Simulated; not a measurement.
# Ag(110) / 1 × (1 Al(110), 1 Ag(110)) / Ag(110): do interface resistances add?, part 2 of 3

Wanted: transmission through repeats of Ag(110) / 1 × (1 Al(110), 1 Ag(110)) / Ag(110).

unnamed code; plane-wave DFT, PBE, PAW files; ballistic transport by layer matching (Landauer), zero bias.

So far, transmission per spin nearest the Fermi level: step 2 (with 1 film) 1.13; step 3 (15 atoms, bilayers 2) 0.930.

## (4) With 4 films, k-mesh 13×9×1, bilayers 4

The stack now holds 4 films; the k-mesh follows the cell, and the energies span -0.27 to 0.27 eV.

System of this step: Ag(110) / 4 × (1 Al(110), 1 Ag(110)) / Ag(110). The cell holds 19 atoms: 15 Ag and 4 Al. Its edges and angles: a = 2.889 Å, b = 4.086 Å, c = 27.403 Å, α = 85.7°, β = 87.0°, γ = 90.0°. It derives from Ag and Al. Regions: lead, 12 atoms (12 Ag); films, 7 atoms (4 Al and 3 Ag). The structure is stacked along c, and the current runs across the ab planes.

Input file input.yaml:

```yaml
crystal:
  lattice:
    - [2.8893797293, 0.0, 0.0]
    - [0.0, 4.0862, 0.0]
    - [1.4446898646, 2.0431, 27.2884240301]
  atoms:
    - { symbol: Ag, position: [0.9867646272, 0.9867646272, 0.0264707457] }
    - { symbol: Ag, position: [0.4602938815, 0.4602938815, 0.079412237] }
    - { symbol: Ag, position: [0.9338231358, 0.9338231358, 0.1323537284] }
    - { symbol: Ag, position: [0.4073523901, 0.4073523901, 0.1852952197] }
    - { symbol: Ag, position: [0.8808816445, 0.8808816445, 0.2382367111] }
    - { symbol: Ag, position: [0.3544108988, 0.3544108988, 0.2911782024] }
    - { symbol: Al, position: [0.8283081741, 0.8283081741, 0.3433836518] }
    - { symbol: Ag, position: [0.3022054494, 0.3022054494, 0.3955891012] }
    - { symbol: Al, position: [0.7761027247, 0.7761027247, 0.4477945506] }
    - { symbol: Ag, position: [0.25, 0.25, 0.5] }
    - { symbol: Al, position: [0.7238972753, 0.7238972753, 0.5522054494] }
    - { symbol: Ag, position: [0.1977945506, 0.1977945506, 0.6044108988] }
    - { symbol: Al, position: [0.6716918259, 0.6716918259, 0.6566163482] }
    - { symbol: Ag, position: [0.1455891012, 0.1455891012, 0.7088217976] }
    - { symbol: Ag, position: [0.6191183555, 0.6191183555, 0.7617632889] }
    - { symbol: Ag, position: [0.0926476099, 0.0926476099, 0.8147047803] }
    - { symbol: Ag, position: [0.5661768642, 0.5661768642, 0.8676462716] }
    - { symbol: Ag, position: [0.0397061185, 0.0397061185, 0.920587763] }
    - { symbol: Ag, position: [0.5132353728, 0.5132353728, 0.9735292543] }
kpoints:
  mp_grid: { grid: [13, 9, 1] }
hamiltonian:
  xc: pbe
scf:
  occupations: { method: fermi_dirac, width: 0.1 }
output:
  transmission:
    leads: [[0, 1]]
    kmesh: [26, 18]
    e_range: [-0.27, 0.27]
    de: 0.036
  write_potential: true
  write_density: true
  volumetric_format: npy
```

On the command line:

```console
> dft run input.yaml --threads 4 --pin off --max-ram 8192MiB --backend cpu --events-out ev --progress --plain --runs-dir out
```

Numbers of over 12 decimals in the logs are rounded to 6 here.

The program printed:

```text
[...]
Crystal: 19 atoms, lattice volume = 322.183 Å³
Basis set: ecut = 420 eV, 6301 PW (Γ)
Bands: 179, of which v1, the nominal top of the filled ones, is band 149 counted from 1 (148 counted from 0)
Symmetry: 2 space group operations
k-points: 59 of 117
[...]
--- Transmission ---
  basis      : 101 plane waves across, 34 finite elements along
  points     : 236, standing for a mesh of 26 x 18
[...]
filled         : 29.2 meV over the level at which it is neutral
    channels       : 1.386752e0 a spin
[...]
slowest decay  : 0.0759 /Å at (0.0769, 0.5000)
  junction   : crystal 0 to crystal 0, 0.70 to 26.54 Å
    transmission   : 7.561667e-1 a spin
[...]
resistance     : 9.2465e-4 Ω µm² beyond half of each lead's own
[key lines of the parts left out:]
SCF converged after 8 iterations
Free energy (F): -116008.564735 eV
Fermi energy:    15.660786 eV
```

The job ended after 5 min (4 threads of Arm Neoverse V2, shared host; peak memory 2.7 GiB).

Numbers from this step:

```
free energy                                                                : -116008.5647 eV
energy at zero smearing                                                    : -116008.4761 eV
Fermi energy                                                               : 15.66 eV
step of the lead's potential                                               : 2.7 meV
lead conductance per cell                                                  : 1.381 G₀
conductance of the junction                                                : 4.93e14 S/m²
junction conductance per cell                                              : 0.7514 G₀
estimated errors of the junction's conductance                             : 0, 0, 3.6, 0.5, 0.1 % (energy step, band edges, k-mesh, leads' steps, distance from neutral)
area resistance that the stack adds (contact term taken off, spin by spin) : 0.9246 fΩ m²
```

Per spin. Table of transmission, zone mean by energy, zero at the Fermi level:

```csv
energy (eV),"transmission, zone mean"
-0.270,0.745
-0.234,0.749
-0.198,0.745
-0.162,0.749
-0.126,0.749
-0.090,0.725
-0.054,0.753
-0.018,0.761
0.018,0.756
0.054,0.746
0.090,0.731
0.126,0.749
0.162,0.748
0.198,0.747
0.234,0.751
0.270,0.752
```

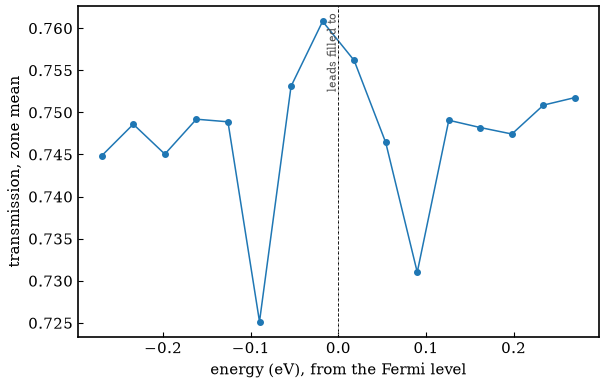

Transmission, zone mean against energy.

The conductance of the junction is 4.9e14 S/m², 19 % under the 6.1e14 S/m² of the last finished run.

## (5) With 6 films, k-mesh 13×9×1, bilayers 6

The stack now holds 6 films; the k-mesh follows the cell, and the energies span -0.27 to 0.27 eV.

System of this step: Ag(110) / 6 × (1 Al(110), 1 Ag(110)) / Ag(110). The cell holds 23 atoms: 17 Ag and 6 Al. Its edges and angles: a = 2.889 Å, b = 4.086 Å, c = 33.082 Å, α = 86.5°, β = 87.5°, γ = 90.0°. It derives from Ag and Al. Regions: lead, 12 atoms (12 Ag); films, 11 atoms (6 Al and 5 Ag). The structure is stacked along c, and the current runs across the ab planes.

Input file input.yaml:

```yaml
crystal:
  lattice:
    - [2.8893797293, 0.0, 0.0]
    - [0.0, 4.0862, 0.0]
    - [1.4446898646, 2.0431, 32.9868417897]
  atoms:
    - { symbol: Ag, position: [0.9890510141, 0.9890510141, 0.0218979718] }
    - { symbol: Ag, position: [0.4671530423, 0.4671530423, 0.0656939155] }
    - { symbol: Ag, position: [0.9452550704, 0.9452550704, 0.1094898592] }
    - { symbol: Ag, position: [0.4233570986, 0.4233570986, 0.1532858028] }
    - { symbol: Ag, position: [0.9014591268, 0.9014591268, 0.1970817465] }
    - { symbol: Ag, position: [0.3795611549, 0.3795611549, 0.2408776901] }
    - { symbol: Al, position: [0.8579676291, 0.8579676291, 0.2840647418] }
    - { symbol: Ag, position: [0.3363741033, 0.3363741033, 0.3272517934] }
    - { symbol: Al, position: [0.8147805775, 0.8147805775, 0.3704388451] }
    - { symbol: Ag, position: [0.2931870516, 0.2931870516, 0.4136258967] }
    - { symbol: Al, position: [0.7715935258, 0.7715935258, 0.4568129484] }
    - { symbol: Ag, position: [0.25, 0.25, 0.5] }
    - { symbol: Al, position: [0.7284064742, 0.7284064742, 0.5431870516] }
    - { symbol: Ag, position: [0.2068129484, 0.2068129484, 0.5863741033] }
    - { symbol: Al, position: [0.6852194225, 0.6852194225, 0.6295611549] }
    - { symbol: Ag, position: [0.1636258967, 0.1636258967, 0.6727482066] }
    - { symbol: Al, position: [0.6420323709, 0.6420323709, 0.7159352582] }
    - { symbol: Ag, position: [0.1204388451, 0.1204388451, 0.7591223099] }
    - { symbol: Ag, position: [0.5985408732, 0.5985408732, 0.8029182535] }
    - { symbol: Ag, position: [0.0766429014, 0.0766429014, 0.8467141972] }
    - { symbol: Ag, position: [0.5547449296, 0.5547449296, 0.8905101408] }
    - { symbol: Ag, position: [0.0328469577, 0.0328469577, 0.9343060845] }
    - { symbol: Ag, position: [0.5109489859, 0.5109489859, 0.9781020282] }
kpoints:
  mp_grid: { grid: [13, 9, 1] }
hamiltonian:
  xc: pbe
scf:
  occupations: { method: fermi_dirac, width: 0.1 }
output:
  transmission:
    leads: [[0, 1]]
    kmesh: [26, 18]
    e_range: [-0.27, 0.27]
    de: 0.036
  write_potential: true
  write_density: true
  volumetric_format: npy
```

The program printed:

```text
[...]
Crystal: 23 atoms, lattice volume = 389.462 Å³
Basis set: ecut = 420 eV, 7625 PW (Γ)
Bands: 205, of which v1, the nominal top of the filled ones, is band 171 counted from 1 (170 counted from 0)
Symmetry: 2 space group operations
k-points: 59 of 117
[...]
--- Transmission ---
  basis      : 101 plane waves across, 41 finite elements along
  points     : 236, standing for a mesh of 26 x 18
[...]
filled         : 30.2 meV over the level at which it is neutral
    channels       : 1.386752e0 a spin
[...]
slowest decay  : 0.0762 /Å at (0.0769, 0.5000)
  junction   : crystal 0 to crystal 0, 0.70 to 32.24 Å
    transmission   : 6.950815e-1 a spin
[...]
resistance     : 1.0887e-3 Ω µm² beyond half of each lead's own
[key lines of the parts left out:]
SCF converged after 9 iterations
Free energy (F): -132264.666155 eV
Fermi energy:    15.237050 eV
```

Wall time 6.1 min (4 threads); peak memory 3.7 GiB; 23 min of CPU time.

Numbers from this step:

| Quantity | Value |
| --- | --- |
| free energy | -132264.6662 eV |
| energy at zero smearing | -132264.5504 eV |
| Fermi energy | 15.24 eV |
| step of the lead's potential | 2.6 meV |
| conductance of the junction | 4.56e14 S/m² |
| junction conductance per cell | 0.6952 G₀ |
| estimated errors of the junction's conductance | 0.1, 0, 6.3, 1.1, 0.5 % (energy step, band edges, k-mesh, leads' steps, distance from neutral) |
| area resistance that the stack adds (contact term taken off, spin by spin) | 1.089 fΩ m² |

Per spin. Transmission, zone mean against energy, zero at the Fermi level:

```
energy (eV)  transmission, zone mean
     -0.270                    0.719
     -0.234                    0.699
     -0.198                    0.706
     -0.162                    0.706
     -0.126                    0.693
     -0.090                    0.685
     -0.054                    0.693
     -0.018                    0.693
      0.018                    0.695
      0.054                    0.698
      0.090                    0.714
      0.126                    0.735
      0.162                    0.736
      0.198                    0.742
      0.234                    0.738
      0.270                    0.712
```

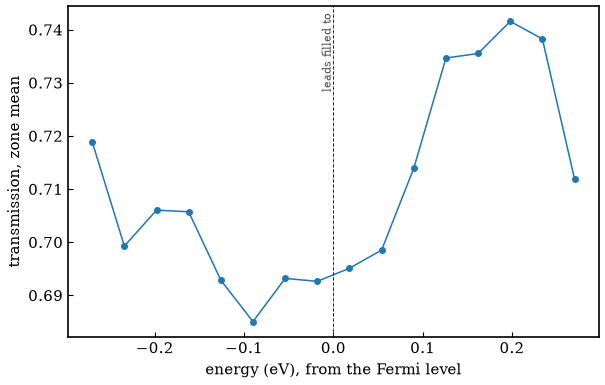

Transmission, zone mean, plotted against energy.

The conductance of the junction is 4.6e14 S/m², 7.5 % under the 4.9e14 S/m² of the last finished run, no more than the error estimates, leads' steps apart, of 3.6 and 6.3 % together.

## (6) With 8 films, k-mesh 13×9×1, bilayers 8

The stack now holds 8 films; the k-mesh follows the cell, and the energies span -0.27 to 0.27 eV.

System of this step: Ag(110) / 8 × (1 Al(110), 1 Ag(110)) / Ag(110). The cell holds 27 atoms: 19 Ag and 8 Al. Its edges and angles: a = 2.889 Å, b = 4.086 Å, c = 38.766 Å, α = 87.0°, β = 87.9°, γ = 90.0°. It derives from Ag and Al. Regions: lead, 12 atoms (12 Ag); films, 15 atoms (8 Al and 7 Ag). The structure is stacked along c, and the current runs across the ab planes.

Input file input.yaml:

```yaml
crystal:
  lattice:
    - [2.8893797293, 0.0, 0.0]
    - [0.0, 4.0862, 0.0]
    - [1.4446898646, 2.0431, 38.6852595492]
  atoms:
    - { symbol: Ag, position: [0.9906638221, 0.9906638221, 0.0186723558] }
    - { symbol: Ag, position: [0.4719914662, 0.4719914662, 0.0560170675] }
    - { symbol: Ag, position: [0.9533191104, 0.9533191104, 0.0933617792] }
    - { symbol: Ag, position: [0.4346467545, 0.4346467545, 0.1307064909] }
    - { symbol: Ag, position: [0.9159743987, 0.9159743987, 0.1680512026] }
    - { symbol: Ag, position: [0.3973020428, 0.3973020428, 0.2053959143] }
    - { symbol: Al, position: [0.8788892875, 0.8788892875, 0.242221425] }
    - { symbol: Ag, position: [0.3604765321, 0.3604765321, 0.2790469357] }
    - { symbol: Al, position: [0.8420637768, 0.8420637768, 0.3158724464] }
    - { symbol: Ag, position: [0.3236510214, 0.3236510214, 0.3526979572] }
    - { symbol: Al, position: [0.8052382661, 0.8052382661, 0.3895234679] }
    - { symbol: Ag, position: [0.2868255107, 0.2868255107, 0.4263489786] }
    - { symbol: Al, position: [0.7684127554, 0.7684127554, 0.4631744893] }
    - { symbol: Ag, position: [0.25, 0.25, 0.5] }
    - { symbol: Al, position: [0.7315872446, 0.7315872446, 0.5368255107] }
    - { symbol: Ag, position: [0.2131744893, 0.2131744893, 0.5736510214] }
    - { symbol: Al, position: [0.6947617339, 0.6947617339, 0.6104765321] }
    - { symbol: Ag, position: [0.1763489786, 0.1763489786, 0.6473020428] }
    - { symbol: Al, position: [0.6579362232, 0.6579362232, 0.6841275536] }
    - { symbol: Ag, position: [0.1395234679, 0.1395234679, 0.7209530643] }
    - { symbol: Al, position: [0.6211107125, 0.6211107125, 0.757778575] }
    - { symbol: Ag, position: [0.1026979572, 0.1026979572, 0.7946040857] }
    - { symbol: Ag, position: [0.5840256013, 0.5840256013, 0.8319487974] }
    - { symbol: Ag, position: [0.0653532455, 0.0653532455, 0.8692935091] }
    - { symbol: Ag, position: [0.5466808896, 0.5466808896, 0.9066382208] }
    - { symbol: Ag, position: [0.0280085338, 0.0280085338, 0.9439829325] }
    - { symbol: Ag, position: [0.5093361779, 0.5093361779, 0.9813276442] }
kpoints:
  mp_grid: { grid: [13, 9, 1] }
hamiltonian:
  xc: pbe
scf:
  occupations: { method: fermi_dirac, width: 0.1 }
output:
  transmission:
    leads: [[0, 1]]
    kmesh: [26, 18]
    e_range: [-0.27, 0.27]
    de: 0.036
  write_potential: true
  write_density: true
  volumetric_format: npy
```

The program printed:

```text
[...]
Crystal: 27 atoms, lattice volume = 456.741 Å³
Basis set: ecut = 420 eV, 8919 PW (Γ)
Bands: 231, of which v1, the nominal top of the filled ones, is band 193 counted from 1 (192 counted from 0)
Symmetry: 2 space group operations
k-points: 59 of 117
[...]
--- Transmission ---
  basis      : 101 plane waves across, 48 finite elements along
  points     : 236, standing for a mesh of 26 x 18
[...]
filled         : 7.8 meV over the level at which it is neutral
    channels       : 1.382479e0 a spin
[...]
slowest decay  : 0.0687 /Å at (0.0769, 0.5000)
  junction   : crystal 0 to crystal 0, 0.70 to 37.94 Å
    transmission   : 6.879779e-1 a spin
[...]
resistance     : 1.1596e-3 Ω µm² beyond half of each lead's own
[key lines of the parts left out:]
SCF converged after 9 iterations
Free energy (F): -148520.838789 eV
Fermi energy:    14.919415 eV
```

It took 7.6 min on 4 threads; peak memory 4.7 GiB.

This step gave:

```
free energy                                                                : -148520.8388 eV
energy at zero smearing                                                    : -148520.6974 eV
Fermi energy                                                               : 14.92 eV
step of the lead's potential                                               : 3 meV
ballistic conductance of the lead                                          : 9.05e14 S/m²
estimated errors of the lead's conductance                                 : 0, 4.8, 0.1 % (band edges, k-mesh, distance from neutral)
lead conductance per cell                                                  : 1.379 G₀
conductance of the junction                                                : 4.42e14 S/m²
junction conductance per cell                                              : 0.6729 G₀
estimated errors of the junction's conductance                             : 0, 0, 6.8, 1.3, 0.5 % (energy step, band edges, k-mesh, leads' steps, distance from neutral)
area resistance that the stack adds (contact term taken off, spin by spin) : 1.160 fΩ m²
```

Per spin. The transmission, zone mean by energy, zero at the Fermi level:

```csv
energy (eV),"transmission, zone mean"
-0.270,0.638
-0.234,0.635
-0.198,0.652
-0.162,0.644
-0.126,0.646
-0.090,0.648
-0.054,0.650
-0.018,0.641
0.018,0.688
0.054,0.698
0.090,0.718
0.126,0.726
0.162,0.730
0.198,0.746
0.234,0.753
0.270,0.766
```

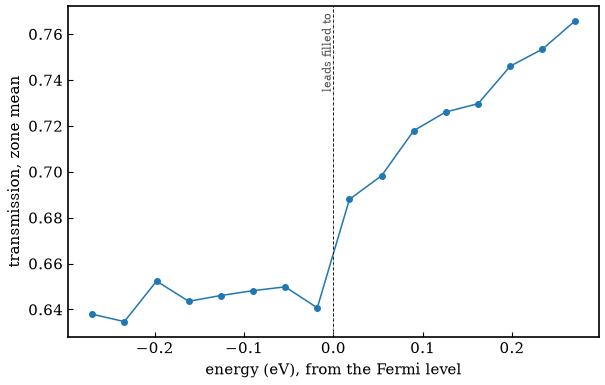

Transmission, zone mean, plotted against energy.

The conductance of the junction is 4.4e14 S/m², 3.2 % under the 4.6e14 S/m² of the last finished run, within the error estimates, leads' steps apart, of 6.3 and 6.8 %.

## (7) All levels side by side

Times are for 4 threads of Arm Neoverse V2, shared host. The runs compared:

| no. | bilayers | area resistance that the stack adds (contact term taken off, spin by spin) (fΩ m²) | conductance of the junction (S/m²) | time | memory (GiB) |
| --- | --- | --- | --- | --- | --- |
| 1 | 1 | 0.2419 | 7.42e14 | 8.2 min | 2.4 |
| 2 | 2 | 0.5456 | 6.06e14 | 4.6 min | 3.0 |
| 3 | 4 | 0.9246 | 4.93e14 | 5 min | 2.7 |
| 4 | 6 | 1.089 | 4.56e14 | 6.1 min | 3.7 |
| 5 | 8 | 1.160 | 4.42e14 | 7.6 min | 4.7 |

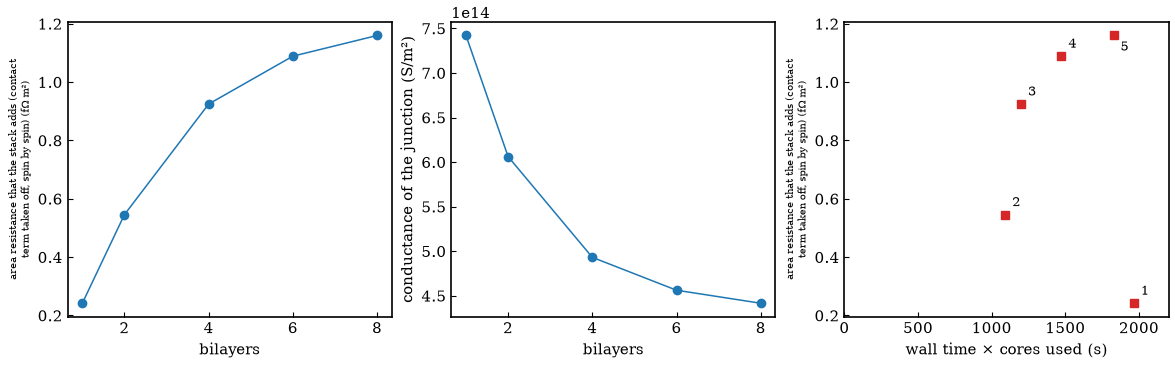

The series as plots; the last panel sets the first result against cost, with the runs numbered as in the table.

[end of part 2 of 3]

[Logs are printed without paths, hosts, clocks, repeated set-up lines and the standing remarks that a program may print on its own settings, such as how far it seeks lower states.]

[Hosts, paths, dates, database ids (printed as entryN), source tags and the programs' standing remarks are cut or masked in the printed files.]
